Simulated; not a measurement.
# The band structure of HfSeS

A single layer of HfSeS with a hexagonal cell, 3.0 Å from its lowest to its highest nuclei, with a = 3.681 Å in the plane. These bands were computed with PBE (a plane-wave cutoff of 420 eV and 6 × 6 × 1 k-points). Dots are the computed points. Zero is the top of the valence band.

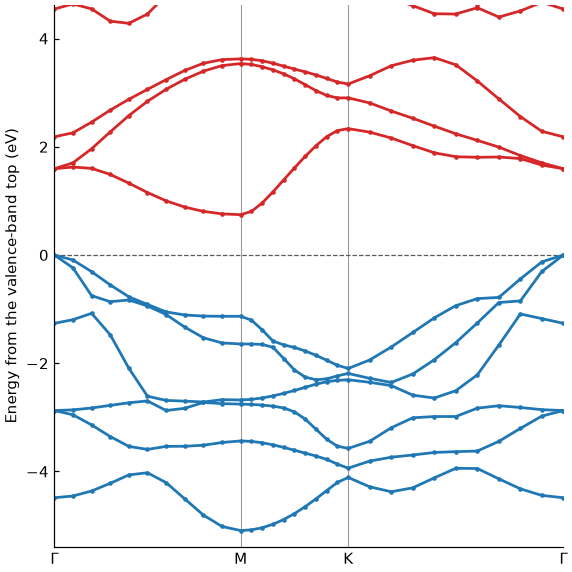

**Where on the path is the highest filled state?** At Γ.

**Where does the lowest empty state lie?** At M.

**Is the gap on this path direct, and how large is it?** Indirect, 0.74 eV; the smallest vertical gap is 1.59 eV.

Spin–orbit coupling is left out.

Measured cost: 6.5 s on 4 threads of Arm Neoverse V2, shared host (SCF and bands, PBE, HfSeS, 3 atoms, k-mesh 6×6×1, cutoff 420 eV).
